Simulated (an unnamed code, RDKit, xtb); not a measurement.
**Solving C3H7FO+, step by step**

Given the formula C3H7FO+ (charge +1, odd number of electrons) and nothing else, which arrangement of the atoms is the most stable in the gas at 1000 K, and what are its properties?

Plan: many cheap relaxations first (GFN2-xTB), then density-functional screening, relaxation at PBE0-D3(BJ)/pcseg-1, vibrations and a final energy. The numbers are computed, not measured.

2 further runs of the same task are left out: 2 set aside as unsound or not needed.

## Step 1: Candidates

A program enumerates the bonding patterns with one Lewis structure each (two rings at most, one unusual centre or charged pair), with their diastereomers. O–O, O–halogen and N–halogen bonds and N–N–N chains are not drawn. That gives 24 candidates.

c019 [CH2][O+](C)CF; c027 [CH2][OH+]CCF; c104 CC[OH+][CH]F; c123 C[C@H]([OH2+])[CH]F; c132 [CH2]C[C@H]([OH2+])F; c138 [CH2]C[OH+]CF; c155 C[C](F)C[OH2+]; c198 [OH2+][CH]CCF; c302 C[O+](C)[CH]F; c334 CC[C]([OH2+])F; c350 [CH2][C@H](F)C[OH2+]; c363 [OH2+]CC[CH]F; c422 C[C]([OH2+])CF; c433 C[OH+][C](C)F; c523 C[OH+]C[CH]F; c530 [CH2]C(C)([OH2+])F; c552 C[CH][C@H]([OH2+])F; c587 C[C@H](F)[CH][OH2+]; c592 C[OH+][CH]CF; c776 [CH2][C@H]([OH2+])CF; c795 [CH2][OH+][C@H](C)F; c889 [OH2+]C[CH]CF; c939 C[CH][OH+]CF; c966 [CH2][C@H](F)[OH+]C.

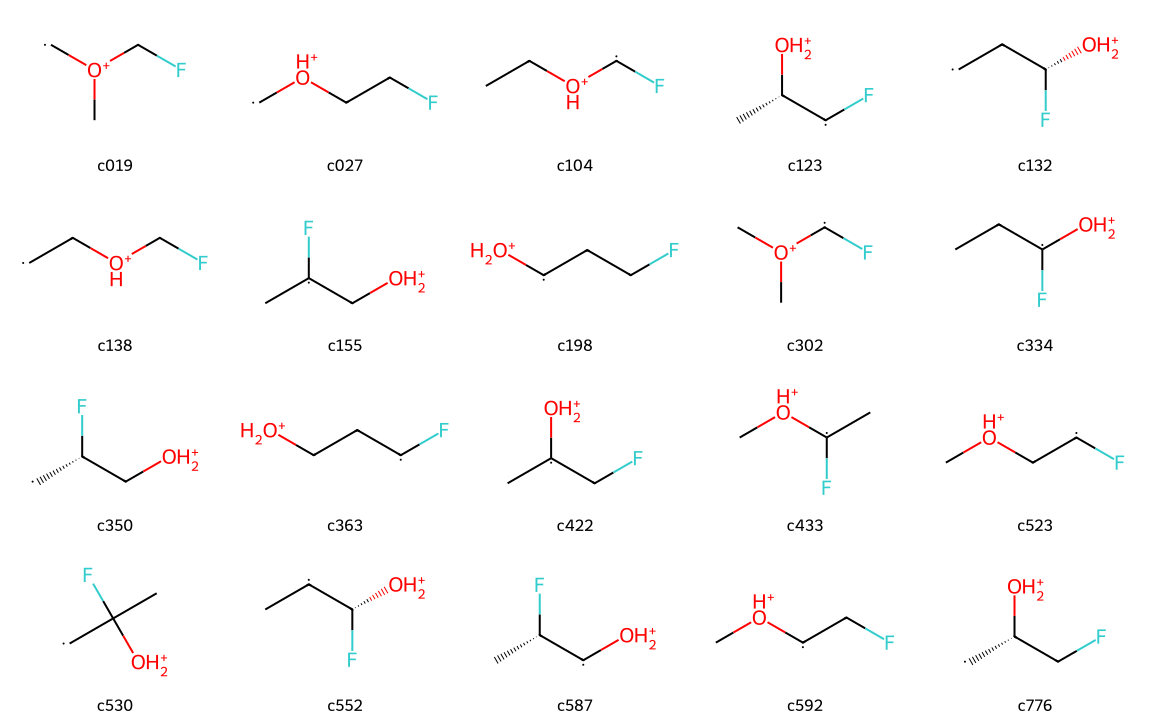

Structural formulas of the candidates (the first 20).

Candidates are built by distance geometry, with a force field where one applies, in up to four conformers (letters a to d).

## Step 2: First filter: tight binding

All 56 starts are relaxed the same way. One of them, c027b (enumerated, embedded by distance geometry and MMFF94), in full:

Contents of start.xyz:

```xyz
12
c027b
C      2.203285    -0.916651     1.146107
C      1.473007     0.749520    -0.386982
C      1.862343     2.125787     0.215737
F      3.204346     2.238961     0.107252
O      2.497746    -0.137184    -0.050223
H      1.851544    -1.907508     0.897904
H      2.474973    -0.484615     2.075606
H      3.378875     0.319380    -0.006253
H      1.494179     0.837664    -1.480805
H      0.469469     0.453886    -0.080830
H      1.367004     2.939631    -0.330563
H      1.628302     2.174530     1.269290
```

On the command line:

```console
$ xtb start.xyz --gfn 2 --opt --chrg 1 --uhf 1
```

Log, cut to the lines that bear on the results:

```text
* xtb version 6.7.1
[...]
          :  # basis functions                  27          :
[...]
          :  # electrons                        31          :
[...]
          :  Hamiltonian                  GFN2-xTB          :
[...]
          :  net charge                          1          :
          :  unpaired electrons                  1          :
[...]
   *** convergence criteria satisfied after 10 iterations ***
[...]
   *** GEOMETRY OPTIMIZATION CONVERGED AFTER 25 ITERATIONS ***
[...]
   *** convergence criteria satisfied after 3 iterations ***
[...]
         ::                     SUMMARY                     ::
         :::::::::::::::::::::::::::::::::::::::::::::::::::::
         :: total energy             -18.210516177752 Eh    ::
         :: gradient norm              0.000285589375 Eh/a0 ::
         :: HOMO-LUMO gap              6.764243654431 eV    ::
         ::.................................................::
         :: SCC energy               -18.361137849409 Eh    ::
         :: -> isotropic ES            0.122486581908 Eh    ::
         :: -> anisotropic ES         -0.003658665886 Eh    ::
         :: -> anisotropic XC          0.003647058387 Eh    ::
         :: -> dispersion             -0.004378760449 Eh    ::
         :: repulsion energy           0.150621671657 Eh    ::
         :: add. restraining           0.000000000000 Eh    ::
         :: total charge               1.000000000000 e     ::
         :::::::::::::::::::::::::::::::::::::::::::::::::::::
[...]
        16        1.0000           -0.5589534             -15.2099 (HOMO)
        17                         -0.3103720              -8.4457 (LUMO)
[...]
          | TOTAL ENERGY              -18.210516177752 Eh   |
          | GRADIENT NORM               0.000285589375 Eh/α |
          | HOMO-LUMO GAP               6.764243654431 eV   |
           -------------------------------------------------
[...]
```

## Step 3: Distinct minima at GFN2-xTB

56 of the 56 relaxations converged; 3 ended on a minimum already found. 53 distinct structures remain, the lowest 22 here:

```
label  start                SMILES after     spin  energy (kcal/mol)           note
c132a  drawn   [CH3][CH2][CH]([OH])[F] ‡  doublet                0.0  bonds changed
c350c  drawn   [CH3][CH]([F])[CH2][OH] ‡  doublet                4.4  bonds changed
c530a  drawn  [CH2][C]([CH3])[F].[OH2] ‡  doublet                7.1     fell apart
c155a  drawn  [CH2][C]([CH3])[F].[OH2] ‡  doublet                8.7     fell apart
c552b  drawn    [CH3][CH][CH][F].[OH2] ‡  doublet                9.3     fell apart
c552a  drawn    [CH3][CH][CH][F].[OH2] ‡  doublet                9.9     fell apart
c889a  drawn               [OH2+]C[CH]CF  doublet               15.1               
c422a  drawn              C[C]([OH2+])CF  doublet               15.2               
c889b  drawn               [OH2+]C[CH]CF  doublet               15.7               
c198a  drawn               [OH2+][CH]CCF  doublet               16.8               
c198b  drawn               [OH2+][CH]CCF  doublet               17.7               
c363b  drawn               [OH2+]CC[CH]F  doublet               18.2               
c363a  drawn               [OH2+]CC[CH]F  doublet               18.5               
c433a  drawn               C[OH+][C](C)F  doublet               19.0               
c776c  drawn   [CH2][CH][CH2][F].[OH2] ‡  doublet               19.1     fell apart
c433b  drawn               C[OH+][C](C)F  doublet               21.3               
c334a  drawn              CC[C]([OH2+])F  doublet               21.8               
c587b  drawn         C[C@H](F)[CH][OH2+]  doublet               22.5               
c523b  drawn                C[OH+]C[CH]F  doublet               22.6               
c523a  drawn                C[OH+]C[CH]F  doublet               22.8               
c587a  drawn         C[C@H](F)[CH][OH2+]  doublet               22.8               
c592a  drawn                C[OH+][CH]CF  doublet               23.2
```

‡ marks the bonded skeleton alone, with all bonds drawn single: no Lewis structure was assigned that passes a check against the bond lengths.

GFN2-xTB has no spin polarisation, so it can't rank spin states and is rough for open shells.

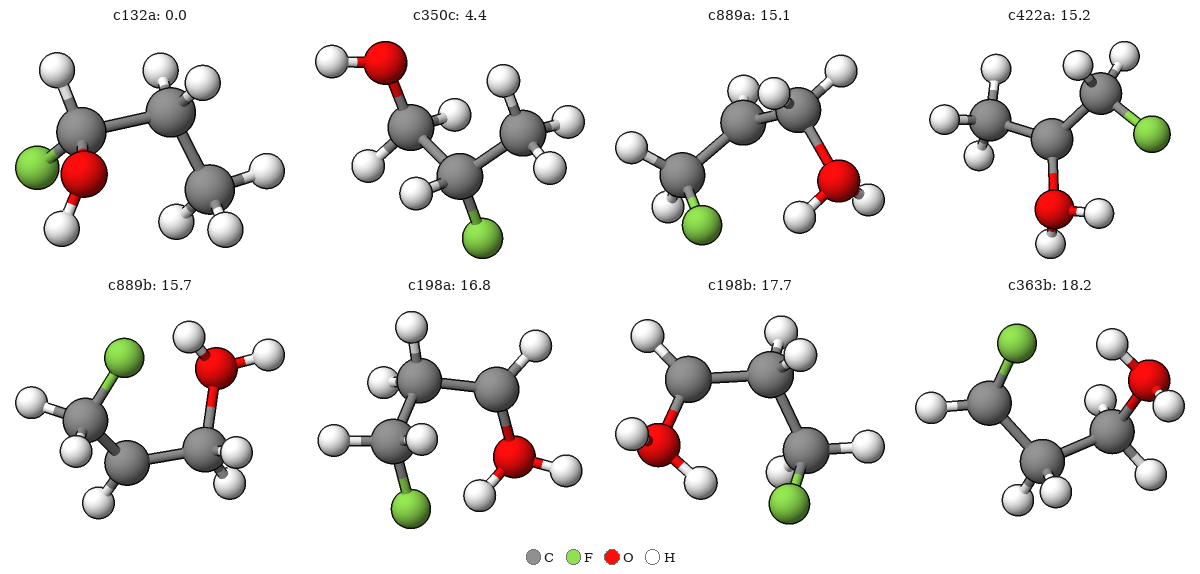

The 8 lowest minima that did not fall apart, with their GFN2-xTB energies in kcal/mol.

## Step 4: Second filter: single points

A choice of the minima (the low ones first, few conformers of a pattern, up to a cap) and the lowest that fell apart get a single point at r2SCAN-D4/def2-SVP on the tight-binding geometry, and one at HF/STO-3G for comparison. Within 30 kcal/mol but not screened, among others: c592a, c523c, c939a, c776b, c776a, c363c, c104d, c198c, c104a, c104c and 8 more. The first, c132a:

Contents of input.yaml:

```yaml
crystal:
  periodic: [false, false, false]
  atoms:
    - {symbol: C, position_ang: [2.268431, 1.115541, 0.999187]}
    - {symbol: C, position_ang: [0.852130, 0.664499, 1.139201]}
    - {symbol: C, position_ang: [0.067871, 0.922434, -0.260291]}
    - {symbol: F, position_ang: [0.116820, 2.230761, -0.541077]}
    - {symbol: O, position_ang: [0.508581, 0.157430, -1.244535]}
    - {symbol: H, position_ang: [2.707364, 1.016019, 2.007446]}
    - {symbol: H, position_ang: [2.375675, 2.176374, 0.761338]}
    - {symbol: H, position_ang: [0.304459, 1.235304, 1.889587]}
    - {symbol: H, position_ang: [0.758304, -0.407762, 1.312298]}
    - {symbol: H, position_ang: [-0.977540, 0.656431, 0.015094]}
    - {symbol: H, position_ang: [0.942799, 0.624166, -1.983475]}
    - {symbol: H, position_ang: [2.856364, 0.500813, 0.320159]}
basis:
  gaussian:
    orbitals: def2-SVP
total_charge: 1
magnetization:
  spin_polarized: true
  initial_magnetization: 1
hamiltonian:
  xc: r2scan
  dispersion: d4
scf:
  lower_state_search: off
```

On the command line:

```console
$ dft run input.yaml --threads 2 --pin off --max-ram 4350MiB --events-out events.jsonl --progress --plain --runs-dir runs
```

Log, cut to the lines that bear on the results:

```text
Warning: RAYON_NUM_THREADS=2 ignored (pool sized by the plan → 2); use --threads N
Functional definition: r2SCAN
  name "r2SCAN"
[...]
1171 factors; their error is unknown
[...]
mean field -7969.13748354 eV, -292.8604008445 hartree, gradient 7.7e-6 eV, S^2 0.752974; 0 other end points of the search recorded, 0 dependent functions left out
reference -7969.13749298 eV, -292.8604011918 hartree; 21, 20 occupied and 84, 85 virtual orbitals, 1171 factors
Total energy: -7969.17779679 eV, -292.8618823293 hartree
Checks for a lower state left out: stability, starts, cluster_reference, orbital_swaps, neighbouring_geometries, increment
```

Run time: 6 s. Hardware: 2 threads of Intel Xeon at 2.50GHz (Skylake/Cascade Lake), shared host.

Relative energies in kcal/mol, each column from its lowest structure that stays in one piece:

```
label                      SMILES     spin  GFN2-xTB  HF/STO-3G  r2SCAN-D4/def2-SVP
c530a  [CH2][C]([CH3])[F].[OH2] ‡  doublet       7.1       32.3                -8.3
c889a               [OH2+]C[CH]CF  doublet      15.1        9.0                 0.0
c889b               [OH2+]C[CH]CF  doublet      15.7       10.4                 0.0
c132a   [CH3][CH2][CH]([OH])[F] ‡  doublet       0.0       29.2                 2.3
c363a               [OH2+]CC[CH]F  doublet      18.5        0.6                 2.3
c363b               [OH2+]CC[CH]F  doublet      18.2        2.3                 3.2
c198a               [OH2+][CH]CCF  doublet      16.8        3.7                 4.4
c422a              C[C]([OH2+])CF  doublet      15.2        8.4                 5.6
c198b               [OH2+][CH]CCF  doublet      17.7        4.8                 5.8
c350c   [CH3][CH]([F])[CH2][OH] ‡  doublet       4.4       29.5                 6.0
c334a              CC[C]([OH2+])F  doublet      21.8        5.6                10.3
c587b         C[C@H](F)[CH][OH2+]  doublet      22.5       13.5                11.6
c523a                C[OH+]C[CH]F  doublet      22.8        8.5                11.7
c587a         C[C@H](F)[CH][OH2+]  doublet      22.8       14.4                11.9
c523b                C[OH+]C[CH]F  doublet      22.6        8.2                12.1
c433a               C[OH+][C](C)F  doublet      19.0        0.0                12.8
c433b               C[OH+][C](C)F  doublet      21.3        0.3                13.6
```

‡ marks the bonded skeleton alone, with all bonds drawn single: no Lewis structure was assigned that passes a check against the bond lengths.

Measured from c889a, GFN2-xTB misplaces c132a by 17 kcal/mol against r2SCAN-D4/def2-SVP, so minima dropped on its energies alone could hide the lowest isomer.

## Step 5: Third filter: density-functional geometries

6 candidates are relaxed at PBE0-D3(BJ)/pcseg-1 (chosen among the lowest in one piece). The first, c889a:

Contents of input.yaml:

```yaml
basis:
  gaussian: {orbitals: pcseg-1.json}
crystal:
  periodic: [false, false, false]
  atoms:
    - {symbol: C, position_ang: [-0.460780, -0.412113, 0.413443]}
    - {symbol: C, position_ang: [-0.913338, -0.290667, -0.968617]}
    - {symbol: C, position_ang: [-2.349168, -0.153914, -1.269426]}
    - {symbol: F, position_ang: [-3.098709, -0.660015, -0.217654]}
    - {symbol: O, position_ang: [-1.074378, -1.622318, 1.125709]}
    - {symbol: H, position_ang: [-0.765813, -2.460599, 0.720775]}
    - {symbol: H, position_ang: [-2.058983, -1.536332, 1.012713]}
    - {symbol: H, position_ang: [0.617184, -0.527083, 0.508810]}
    - {symbol: H, position_ang: [-0.805070, 0.409747, 1.054440]}
    - {symbol: H, position_ang: [-0.209502, -0.221281, -1.776736]}
    - {symbol: H, position_ang: [-2.651339, -0.692585, -2.176025]}
    - {symbol: H, position_ang: [-2.657765, 0.898382, -1.391261]}
total_charge: 1
magnetization: {spin_polarized: true, initial_magnetization: 1}
hamiltonian: {xc: pbe0, dispersion: d3bj}
relax: {f_tol: 0.003}
```

The basis set pcseg-1 is read from a file made from the Basis Set Exchange's data (not shown).

On the command line:

```console
$ dft run input.yaml --threads 2 --pin off --max-ram 4350MiB --events-out events.jsonl --progress --plain --runs-dir runs
```

Log, cut to the lines that bear on the results:

```text
Warning: RAYON_NUM_THREADS=2 ignored (pool sized by the plan → 2); use --threads N
[...]
Functional definition: PBE0
  name "PBE0"
[...]
1169 factors; integrals over basis functions are off by at most 4.5e-4 eV
[...]
mean field -7968.96836718 eV, -292.8541859331 hartree, gradient 3.8e-5 eV, S^2 0.754242; 0 other end points of the search recorded, 0 dependent functions left out
[...]
Atom 7 at     0.622136    -0.533821     0.532900 Å, force     0.000085     0.000134     0.000163 eV/Å
Atom 8 at    -0.795816     0.440047     1.043164 Å, force     0.000053     0.000628     0.000170 eV/Å
Atom 9 at    -0.194733    -0.295773    -1.805317 Å, force     0.000309     0.000082     0.000054 eV/Å
Atom 10 at    -2.669571    -0.631577    -2.194934 Å, force    -0.000022     0.000109    -0.000249 eV/Å
Atom 11 at    -2.665492     0.909953    -1.287328 Å, force     0.000139     0.000185    -0.000094 eV/Å
Dipole moment:     0.625924    -0.269740    -0.000591 e Å
```

It took 86 s on 2 threads of Intel Xeon at 2.50GHz (Skylake/Cascade Lake), shared host.

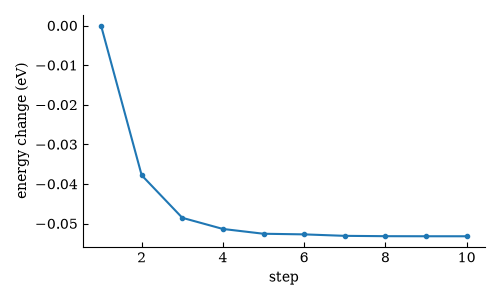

Energy along the run, all evaluated steps.

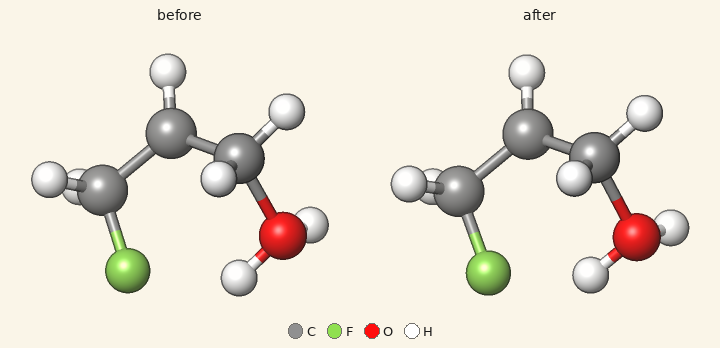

Before and after, at one scale.

After the run. Bond lengths: C1–C2 1.464 Å, C2–C3 1.477 Å, C3–F4 1.421 Å, C1–O5 1.550 Å, O5–H6 0.980 Å, O5–H7 1.001 Å, C1–H8 1.091 Å, C1–H9 1.097 Å, C2–H10 1.089 Å, C3–H11 1.095 Å, C3–H12 1.101 Å. Some angles: C1–C2–C3 119.5°, C2–C1–O5 109.8°, C2–C3–F4 108.3°, C1–C2–H10 120.2°, C3–C2–H10 120.1°, C2–C1–H8 115.7°, C2–C1–H9 115.0°, O5–C1–H8 104.3°, O5–C1–H9 100.1°, C2–C3–H11 113.0°.

## Step 6: The relaxed candidates

```
label     spin  r2SCAN-D4/def2-SVP (kcal/mol)  PBE0-D3(BJ)/pcseg-1, relaxed (kcal/mol)     time                                    note
c889a  doublet                            0.0                                      0.0     86 s                                        
c889b  doublet                            0.0                                      0.1     97 s                                        
c363a  doublet                            2.3                                      2.4     79 s                                        
c363b  doublet                            3.2                                      3.1  1.8 min                                        
c132a  doublet                            2.3                                      3.3  1.7 min  rearranged to [CH2][CH3].[OH][CH][F] ‡
c198a  doublet                            4.4                                      3.6    100 s
```

‡ marks the bonded skeleton alone, with all bonds drawn single: no Lewis structure was assigned that passes a check against the bond lengths.

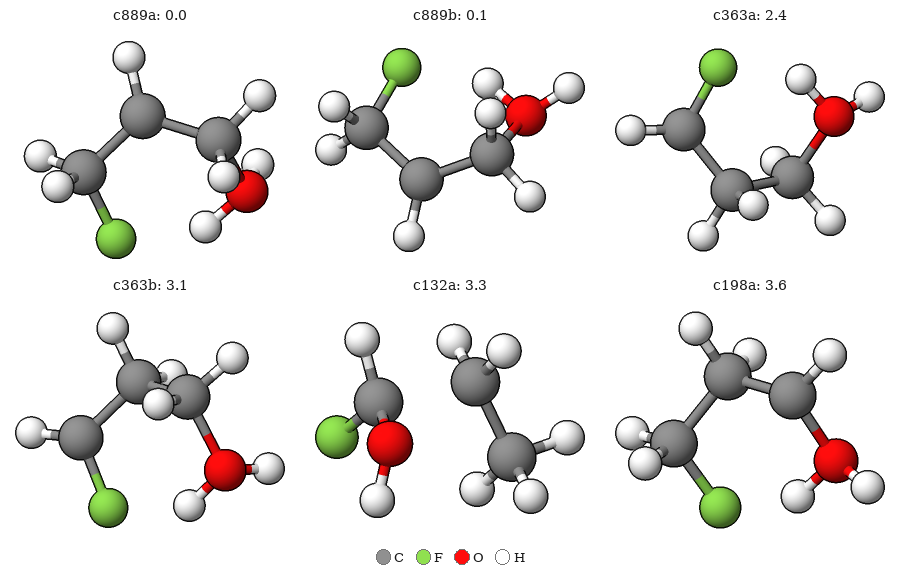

The relaxed structures, with energies at PBE0-D3(BJ)/pcseg-1 in kcal/mol.

## Step 7: Harmonic analysis of the finalists

The lowest few in one piece go on as finalists (c132a, c198a drop out). Harmonic vibrations at PBE0-D3(BJ)/pcseg-1 test each finalist and give the zero-point energy and the thermal terms. The first, c889a:

Contents of input.yaml:

```yaml
basis:
  gaussian:
    orbitals: pcseg-1.json
crystal:
  periodic: [false, false, false]
  atoms:
    - {symbol: C, position_ang: [-0.449303, -0.377206, 0.399371]}
    - {symbol: C, position_ang: [-0.913552, -0.312238, -0.987377]}
    - {symbol: C, position_ang: [-2.354126, -0.145860, -1.265332]}
    - {symbol: F, position_ang: [-3.084694, -0.743135, -0.203444]}
    - {symbol: O, position_ang: [-1.105996, -1.584486, 1.116843]}
    - {symbol: H, position_ang: [-0.742329, -2.445287, 0.823204]}
    - {symbol: H, position_ang: [-2.074186, -1.549396, 0.864420]}
    - {symbol: H, position_ang: [0.622136, -0.533821, 0.532900]}
    - {symbol: H, position_ang: [-0.795816, 0.440047, 1.043164]}
    - {symbol: H, position_ang: [-0.194733, -0.295773, -1.805317]}
    - {symbol: H, position_ang: [-2.669571, -0.631577, -2.194934]}
    - {symbol: H, position_ang: [-2.665492, 0.909953, -1.287328]}
total_charge: 1
magnetization:
  spin_polarized: true
  initial_magnetization: 1
hamiltonian:
  xc: {name: PBE0}
  dispersion: d3bj
scf:
  lower_state_search: off
phonons: {}
```

The basis set pcseg-1 is read from a file made from the Basis Set Exchange's data (not shown).

On the command line:

```console
$ dft run input.yaml --threads 2 --pin off --max-ram 4350MiB --events-out events.jsonl --progress --plain --runs-dir runs
```

Log, cut to the lines that bear on the results:

```text
Warning: RAYON_NUM_THREADS=2 ignored (pool sized by the plan → 2); use --threads N
[... 2 set-up lines as earlier in the session ...]
[...]
1171 factors; integrals over basis functions are off by at most 3.8e-4 eV
[...]
mean field -7969.02119513 eV, -292.8561273244 hartree, gradient 5.5e-6 eV, S^2 0.754287; 0 other end points of the search recorded, 0 dependent functions left out
[...]
Atom 11 at    -2.665492     0.909953    -1.287328 Å, force     0.000151     0.000186    -0.000089 eV/Å
Dipole moment:     0.625924    -0.269740    -0.000590 e Å
Vibrations: 102.76 215.42 292.47 365.80 405.92 457.11 606.29 711.78 861.35 883.94 926.16 976.02 999.73 1133.54 1138.55 1221.08 1312.70 1346.08 1391.28 1411.57 1460.22 1480.45 1632.49 3067.17 3119.21 3165.27 3226.23 3240.32 3284.90 3680.44 cm⁻¹, zero-point energy 2.734860 eV
Checks for a lower state left out: stability, starts, cluster_reference, orbital_swaps, neighbouring_geometries, increment
```

Run time: 6.6 min. Hardware: 2 threads of Intel Xeon at 2.50GHz (Skylake/Cascade Lake), shared host.

## Step 8: Thermal terms of the finalists

At 1000 K and 1 atm, ideal gas, rigid rotor and harmonic oscillator:

```
label         SMILES     spin  point group  lowest mode (cm⁻¹)  zero-point (kcal/mol)  G − E (kcal/mol)
c889a  [OH2+]C[CH]CF  doublet           C1                 103                   63.1             -27.8
c889b  [OH2+]C[CH]CF  doublet           C1                  96                   63.0             -27.9
c363a  [OH2+]CC[CH]F  doublet           C1                 114                   63.4             -26.5
c363b  [OH2+]CC[CH]F  doublet           C1                 114                   63.3             -26.9
```

Chiral structures get −RT ln 2 for their mirror image.

## Step 9: Energies at the top level

Each finalist gets a single point at CCSD(T)/def2-SVP + MP2/def2-TZVPP - MP2/def2-SVP.

c889a, CCSD(T)/def2-SVP:

input.yaml: that of step 7 with these lines changed.

```diff
@@ -1,4 +1 @@
-basis:
-  gaussian:
-    orbitals: pcseg-1.json
 crystal:
@@ -18,2 +15,5 @@
     - {symbol: H, position_ang: [-2.665492, 0.909953, -1.287328]}
+basis:
+  gaussian:
+    orbitals: def2-SVP
 total_charge: 1
@@ -22,7 +22,6 @@
   initial_magnetization: 1
-hamiltonian:
-  xc: {name: PBE0}
-  dispersion: d3bj
+correlation:
+  method: ccsd_t
+  frozen_orbitals: {H: 0, C: 1, F: 1, O: 1}
 scf:
-  lower_state_search: off
-phonons: {}
+  omitted_lower_state_checks: [cluster_reference]
```

On the command line:

```console
$ dft run input.yaml --threads 2 --pin off --max-ram 4350MiB --events-out events.jsonl --progress --plain --runs-dir runs
```

Log, cut to the lines that bear on the results:

```text
Warning: RAYON_NUM_THREADS=2 ignored (pool sized by the plan → 2); use --threads N
Functional definition: HF
  name "HF"
[...]
1057 factors; integrals over basis functions are off by at most 1.5e-3 eV
[...]
mean field -7930.30146697 eV, -291.4332035599 hartree, gradient 2.2e-6 eV, S^2 0.762537; 0 other end points of the search recorded, 0 dependent functions left out
5 core orbitals not correlated: weight in the atoms' cores, before any rotation towards them, 1.000 or more for the frozen orbitals, at most 0.000 for the correlated occupied ones
reference -7930.30146697 eV, -291.4332035599 hartree; 16, 15 occupied and 84, 85 virtual orbitals, 1057 factors
second order -20.76500508 eV of doubles, -0.00000000 eV of singles
cycle   1  -21.50235337 eV  change   -7.4e-1 eV  update   9.5e-2
[...]
cycle  10  -22.14058047 eV  change    1.7e-5 eV  update   2.0e-5
perturbative correction -0.53797077 eV, -0.0197700610 hartree
Total energy: -7952.98001821 eV, -292.2666249458 hartree
Checks for a lower state left out: cluster_reference
```

It took 62 s on 2 threads of Intel Xeon at 2.50GHz (Skylake/Cascade Lake), shared host; peak memory 1.2 GiB.

(Continued in part 2 of 2.)
